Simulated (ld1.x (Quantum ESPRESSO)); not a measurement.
B: pseudopotential generation

System: boron (B, Z = 5), core [He], reference valence 2s1 2p0 (an ion of charge +2), valence charge 3.
Method: PAW potential, PBEsol, scalar-relativistic, made with ld1.x (Quantum ESPRESSO) 7.5.

## Input file
```
 &input
   title='B', zed=5., rel=1, dft='PBESOL', iswitch=3,
   config='[He] 2s1 2p0',
   nld=2, rlderiv=2.45, eminld=-4.0, emaxld=5.0, deld=0.02
 /
 &inputp
   pseudotype=3, lpaw=.true., tm=.true., lloc=-1, rcloc=1.80,
   nlcc=.true., new_core_ps=.true., rcore=0.90,
   which_augfun='PSQ', rmatch_augfun_nc=.true.,
   file_pseudopw='B.UPF', file_wfcaegen='ae.wfc', file_wfcncgen='nc.wfc', file_beta='beta', file_chi='chi', file_wfcusgen='us.wfc'
 /
4
2S  1  0   1.00   0.00  0.95  1.00  0.0
2S  1  0   0.00   2.25  0.95  1.00  0.0
2P  2  1   0.00   0.00  2.05  2.25  0.0
2P  2  1   0.00   0.15  2.05  2.25  0.0
 &test
   configts(1)='2s1 2p0'
 /
```

Hardware: 1 CPU thread, shared host.

Launched with:
```bash
ld1.x < B.in > B.out
```

## Log
```
     Program LD1 v.7.5
     --------------------------- All-electron run ----------------------------

     B
     scalar relativistic calculation

     atomic number is  5.00
     dft =PBESOL   lsd =0 sic =0 latt =0  beta=0.20 tr2=1.0E-14
     Exchange-correlation= PBESOL
                           (   1   4  10   8   0   0   0)
     mesh =1059 r(mesh) = 101.04461 a.u. xmin = -7.00 dx = 0.01250
     1 Ry =  13.60569312 eV, c = 137.03599908

     n l     nl                  e(Ry)          e(Ha)          e(eV)
     1 0     1S 1( 2.00)       -15.4362        -7.7181      -210.0200
     2 0     2S 1( 1.00)        -2.2990        -1.1495       -31.2789
     2 1     2P 1( 0.00)        -1.8573        -0.9286       -25.2696

     final scf error:  4.8E-15 reached in  18 iterations

     Etot =     -46.484682 Ry,     -23.242341 Ha,    -632.456315 eV

     Ekin =      46.367339 Ry,      23.183670 Ha,     630.859789 eV
     Encl =    -101.815771 Ry,     -50.907886 Ha,   -1385.274135 eV
     Eh   =      15.101233 Ry,       7.550617 Ha,     205.462744 eV
     Exc  =      -6.137483 Ry,      -3.068742 Ha,     -83.504712 eV

     normalization and overlap integrals

     s(1S/1S) =  1.000000  <r> =   0.3289  <r2> =    0.1467  r(max) =   0.2103
     s(2S/2S) =  1.000000  <r> =   1.6463  <r2> =    3.1780  r(max) =   1.3883
     s(2P/2P) =  1.000000  <r> =   1.6003  <r2> =    3.1135  r(max) =   1.2720

     ------------------------ End of All-electron run ------------------------

     --------------------- Generating PAW atomic setup --------------------

      Generating local potential from pseudized AE potential:
      Matching radius rcloc =   1.8000

      Local pseudo, rcloc= 1.805 Estimated cut-off energy=     6.94 Ry

      Computing core charge for nlcc:

       r > 0.91 : true rho core
      Core charge pseudized with two Bessel functions
      Integrated core pseudo-charge :   0.51
      Wfc-us  2S rcutus= 0.991  Estimated cut-off energy=   121.67 Ry
      Wfc-us  2S rcutus= 0.991  Estimated cut-off energy=    47.57 Ry
      Wfc-us  2P rcutus= 2.260  Estimated cut-off energy=    15.82 Ry
      Wfc-us  2P rcutus= 2.260  Estimated cut-off energy=    31.57 Ry

     Required augmentation: PSQ   radius:    2.250000

     Q pseudized with Bessel functions
     Expected ecutrho=     203.9702 due to l1=  0   l2=  1

 %%%%%%%%%%%%%%%%%%%%%%%%%%%%%%%%%%%%%%%%%%%%%%%%%%%%%%%%%%%%%%%%%%%%%%%%%%%%%%
     Error in routine new_paw_hamiltonian (1):
     negative rho
 %%%%%%%%%%%%%%%%%%%%%%%%%%%%%%%%%%%%%%%%%%%%%%%%%%%%%%%%%%%%%%%%%%%%%%%%%%%%%%

     stopping ...
```

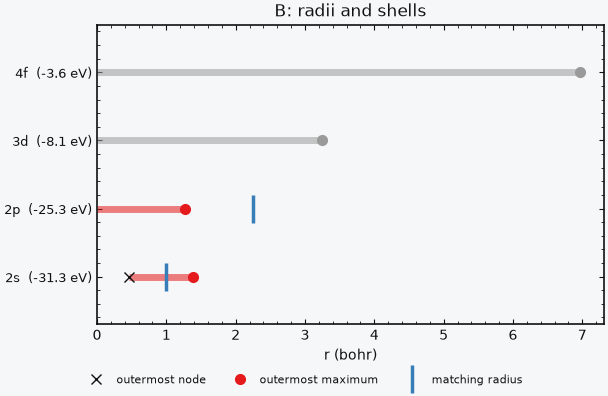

Outer shells of the all-electron reference atom: each bar runs from the outermost node (or the nucleus) to the outermost maximum of u(r); the tick is the radius chosen for the pseudo-wave. Shells without a tick have no pseudo-wave of their own. Levels, nodes and maxima are from ld1.x, scalar-relativistic.

- Radii against the shells: 2s: 1.00 bohr, between node and maximum; 2p: 2.25 bohr, outside the maximum.

## What the run reported

```tsv
quantity	value
outcome	ended with an error
wall time	0.73 s
```

## Diagnosis

The generator stopped with the message “new_paw_hamiltonian: negative rho”. In words: the spherical valence density built from the smooth waves and the augmentation charge turned negative at some radius.
